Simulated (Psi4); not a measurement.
# P2H4 (diphosphine) at 4 levels

Aim: a comparison of 4 runs (B3LYP/6-31G*, M06-L/aug-pcseg-2, CCSD/cc-pCVDZ) of P2H4 (diphosphine). 

The calculation is run with Psi4 1.11.

1 further run of the same task is left out (set aside as unsound or not needed).

## 1. The system as given

P2H4 has 6 atoms, charge 0, and is taken as a singlet. SMILES: `PP`. The shape is that of a PBE0-D4/def2-TZVP optimisation. This is one conformer, not always the lowest.

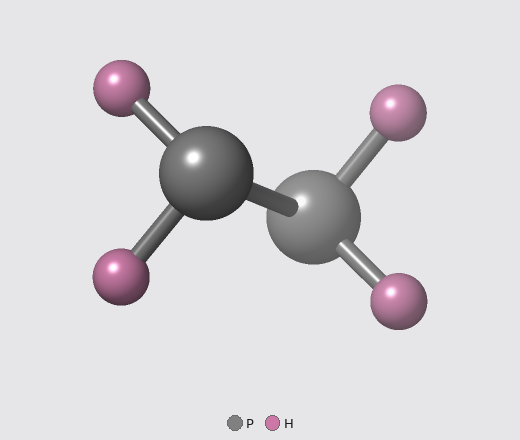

The structure, seen from a chosen angle (phosphorus grey, hydrogen pink).

## 2. The energy at B3LYP/6-31G(d) (spherical functions) (run 1)

The input, h4p2.xyz:

```xyz
6
H4P2
P      0.365100    -1.048800    -0.082300
P     -0.365200     1.049100     0.078100
H     -0.497000    -1.521600     0.945000
H     -0.572100    -1.392900    -1.094900
H      0.502800     1.524600    -0.942900
H      0.566400     1.389600     1.097000
```

The input, run_ase.py:

```python
import numpy as np
from ase.calculators.psi4 import Psi4
from ase.io import read

atoms = read('h4p2.xyz')
calc = Psi4(atoms=atoms, method='b3lyp', basis='6-31G*', memory='1600MB', num_threads=1, charge=0, multiplicity=1, label='psi4-calc')
calc.psi4.set_options({'puream': True, 'e_convergence': 1e-09, 'd_convergence': 1e-08, 'scf_type': 'pk', 'dft_radial_points': 99, 'dft_spherical_points': 590})
atoms.calc = calc

print(f'energy: {atoms.get_potential_energy():.6f} eV')
```

On the command line:

```
$ python run_ase.py
```

psi4-calc.dat:

```text
[...]
  Running in c1 symmetry.
[...]
  Nuclear repulsion =   88.619053933149516
[...]
  Multiplicity = 1
[...]
  Nalpha       = 17
  Nbeta        = 17
[...]
    Number of basis functions: 44
[...]
   @RKS iter   1:  -685.03530561616276   -2.59755e-01   5.91293e-03 ADIIS/DIIS
[...]
   @RKS iter   9:  -685.08951943761997   -2.61480e-12   3.93911e-09 DIIS
[...]
    Orbital Energies [Eh]
    ---------------------
    Doubly Occupied:
       1A    -77.067299     2A    -77.067274     3A     -6.556362
       4A     -6.556355     5A     -4.717285     6A     -4.717233
       7A     -4.717224     8A     -4.717077     9A     -4.713222
      10A     -4.713151    11A     -0.691226    12A     -0.591975
      13A     -0.417046    14A     -0.370627    15A     -0.346537
      16A     -0.327269    17A     -0.242382
[...]
  @RKS Final Energy:  -685.08951943761997
   => Energetics <=
    Nuclear Repulsion Energy =             88.6190539331495160
    One-Electron Energy =               -1122.8226290921461441
    Two-Electron Energy =                 387.7923003095287413
    DFT Exchange-Correlation Energy =     -38.6782445881519834
    Empirical Dispersion Energy =           0.0000000000000000
    VV10 Nonlocal Energy =                  0.0000000000000000
    Total Energy =                       -685.0895194376199697
[...]
 Multipole Moments:
 ------------------------------------------------------------------------------------
     Multipole            Electronic (a.u.)      Nuclear  (a.u.)        Total (a.u.)
 ------------------------------------------------------------------------------------
 L = 1.  Multiply by 2.5417464519 to convert [e a0] to [Debye]
 Dipole X            :         -0.0001738            0.0002725            0.0000987
 Dipole Y            :          0.0007382           -0.0008175           -0.0000793
 Dipole Z            :         -0.0097421            0.0114446            0.0017025
 Magnitude           :                                                    0.0017072
[...]
```

The script printed:

```text
energy: -18642.235375 eV
```

It took 5.4 s on 1 thread of Intel Xeon 6975P-C (Granite Rapids), shared host; peak memory 0.62 GiB.

## 3. A single-point energy at M06-L/aug-pcseg-2 (DKH2, density fitting) (run 2)

The input, job.inp:

```
memory 1.6 GB

molecule geom {
  P      0.68993901    -1.98194476    -0.15552446
  P     -0.69012798     1.98251168     0.14758761
  H     -0.93919388    -2.87540727     1.78579119
  H     -1.08111232    -2.63219952    -2.06906113
  H      0.95015430     2.88107645    -1.78182276
  H      1.07034088     2.62596342     2.07302956
  units bohr
}

set basis aug-pcseg-2
set relativistic dkh
set dkh_order 2

e, wfn = energy('m06-l', return_wfn=True)
```

On the command line:

```
$ psi4 -i job.inp -o job.out -n 1
```

job.out:

```text
[...]
  Running in c1 symmetry.
[...]
  Nuclear repulsion =   88.619053925091251
[...]
  Multiplicity = 1
[...]
  Nalpha       = 17
  Nbeta        = 17
[...]
    Number of basis functions: 192
[...]
   @DF-RKS iter   1:  -686.46599868522856   -2.89179e-01   2.23773e-03 DIIS/ADIIS
[...]
   @DF-RKS iter   8:  -686.55687648876392   -2.48303e-08   3.00079e-07 DIIS
[...]
    Orbital Energies [Eh]
    ---------------------
    Doubly Occupied:
       1A    -76.959484     2A    -76.959468     3A     -6.545154
       4A     -6.545093     5A     -4.623195     6A     -4.622972
       7A     -4.622946     8A     -4.622938     9A     -4.618624
      10A     -4.618586    11A     -0.647711    12A     -0.552089
      13A     -0.382783    14A     -0.338491    15A     -0.316094
      16A     -0.300595    17A     -0.219293
[...]
  @DF-RKS Final Energy:  -686.55687648876392
   => Energetics <=
    Nuclear Repulsion Energy =             88.6190539250912508
    One-Electron Energy =               -1125.0733695212043131
    Two-Electron Energy =                 397.9187333598266605
    DFT Exchange-Correlation Energy =     -48.0212942524775102
    Empirical Dispersion Energy =           0.0000000000000000
    VV10 Nonlocal Energy =                  0.0000000000000000
    Total Energy =                       -686.5568764887639190
[...]
 Multipole Moments:
 ------------------------------------------------------------------------------------
     Multipole            Electronic (a.u.)      Nuclear  (a.u.)        Total (a.u.)
 ------------------------------------------------------------------------------------
 L = 1.  Multiply by 2.5417464519 to convert [e a0] to [Debye]
 Dipole X            :         -0.0002068            0.0002725            0.0000657
 Dipole Y            :          0.0007671           -0.0008175           -0.0000504
 Dipole Z            :         -0.0101577            0.0114446            0.0012868
 Magnitude           :                                                    0.0012895
[...]
```

It took 16 s on 1 thread of Intel Xeon 6975P-C (Granite Rapids), shared host; peak memory 1.1 GiB.

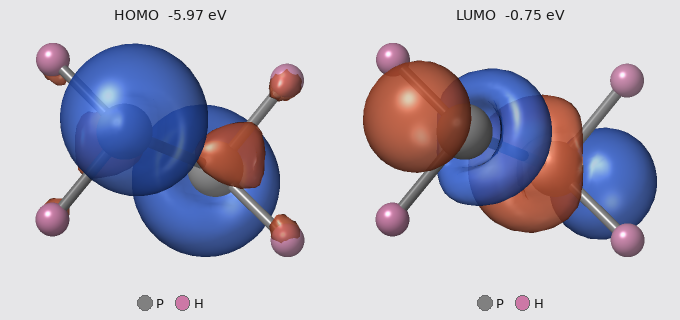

Frontier orbitals of this run, surfaces at ±0.2 Å^-3/2.

Run 3 isn't shown in full; the table further down has it.

## 4. Energy and gradient at CCSD/cc-pCVDZ (density fitting, density fitting for correlation) (run 4)

h4p2.xyz is that of step 2.

The input, calc.py:

```python
import psi4

psi4.set_memory('1600 MB')
psi4.set_num_threads(1)
psi4.set_output_file('h4p2.out', False)

with open('h4p2.xyz') as f:
    atoms = ''.join(f.readlines()[2:])
mol = psi4.geometry('0 1\n' + atoms + 'symmetry c1')

psi4.set_options({
    'basis': 'cc-pCVDZ',
    'scf_type': 'df',
    'freeze_core': True,
    'cc_type': 'df',
})

e_tot = psi4.gradient('ccsd')
print('gradient / Eh bohr^-1')
print(e_tot.np.round(6))
```

On the command line:

```
$ python calc.py
```

h4p2.out:

```text
[...]
  Running in c1 symmetry.
[...]
  Nuclear repulsion =   88.619053933149516
[...]
  Multiplicity = 1
[...]
  Nalpha       = 17
  Nbeta        = 17
[...]
    Number of basis functions: 74
[...]
   @DF-RHF iter   1:  -683.75348329888050   -4.27001e-01   3.84774e-03 DIIS/ADIIS
[...]
   @DF-RHF iter  13:  -683.79499352467099    6.82121e-13   5.12797e-11 DIIS
[...]
    Orbital Energies [Eh]
    ---------------------
    Doubly Occupied:
       1A    -79.955789     2A    -79.955783     3A     -7.497873
       4A     -7.497749     5A     -5.391253     6A     -5.391230
       7A     -5.391192     8A     -5.390985     9A     -5.390068
      10A     -5.389956    11A     -0.906427    12A     -0.778629
      13A     -0.550748    14A     -0.494890    15A     -0.455996
      16A     -0.448537    17A     -0.340304
[...]
  @DF-RHF Final Energy:  -683.79499352467099
   => Energetics <=
    Nuclear Repulsion Energy =             88.6190539331495160
    One-Electron Energy =               -1122.3732766091657140
    Two-Electron Energy =                 349.9592291513453119
    Total Energy =                       -683.7949935246709856
[...]
 Multipole Moments:
 ------------------------------------------------------------------------------------
     Multipole            Electronic (a.u.)      Nuclear  (a.u.)        Total (a.u.)
 ------------------------------------------------------------------------------------
 L = 1.  Multiply by 2.5417464519 to convert [e a0] to [Debye]
 Dipole X            :         -0.0001931            0.0002725            0.0000794
 Dipole Y            :          0.0007680           -0.0008175           -0.0000495
 Dipole Z            :         -0.0101073            0.0114446            0.0013373
 Magnitude           :                                                    0.0013405
[...]
	Warning: cc_lambda option is changed to TRUE
	For this residual convergence, default PCG convergence is:     1.00e-07
[...]
	DF-MP2 Total Energy (a.u.)         :  -684.04847697167634
[...]
	DF-CCSD Total Energy (a.u.)        :  -684.09324457003913
[...]
```

Standard output:

```text
gradient / Eh bohr^-1
[[-0.00529   0.007825  0.000695]
 [ 0.005321 -0.00781  -0.000681]
 [ 0.001307  0.001527 -0.002977]
 [ 0.001522  0.001148  0.003045]
 [-0.001334 -0.001544  0.00298 ]
 [-0.001526 -0.001146 -0.003063]]
```

Wall time 9.3 s (1 thread of Intel Xeon 6975P-C (Granite Rapids), shared host); peak memory 0.7 GiB.

## 5. The series

| run | level | integrals | integral approximation | energy (Eh) | dipole moment (D) | HOMO energy (eV) | LUMO energy (eV) | wall time |
| --- | --- | --- | --- | --- | --- | --- | --- | --- |
| 1 | B3LYP/6-31G* (spherical functions) | pk | none | -685.089519 | 0.00 | -6.60 | -0.24 | 5.4 s |
| 2 | M06-L/aug-pcseg-2 (DKH2, density fitting) | df | program's default | -686.556876 | 0.00 | -5.97 | -0.75 | 16 s |
| 3 | M06-L/aug-pcseg-2 (density fitting) | df | program's default | -685.121919 | 0.00 | -5.96 | -0.75 | 15 s |
| 4 | CCSD/cc-pCVDZ (density fitting, density fitting for correlation) | df | program's default | -684.093245 | – | -9.26 | 3.66 | 9.3 s |

## 6. Outcome

```
                                           quantity          value
                                run 4: total energy  -684.09324 Eh
         run 4: HOMO energy (Hartree–Fock orbitals)       -9.26 eV
         run 4: LUMO energy (Hartree–Fock orbitals)        3.66 eV
       run 4: HOMO–LUMO gap (Hartree–Fock orbitals)       12.92 eV
run 4: correlation energy (10 core orbitals frozen)     -298.3 mEh
                    run 4: largest force on an atom     0.487 eV/Å
```

What this shows: Over runs 1, 2, 3 the HOMO–LUMO gap runs from 5.22 eV (M06-L/aug-pcseg-2) to 6.35 eV (B3LYP/6-31G*). The two ends differ in method and basis. Totals of different functionals can't be ranked against each other. Some runs of one species differ in core potentials or relativity; totals across that change don't compare. All runs together took 46 s, the longest 16 s.
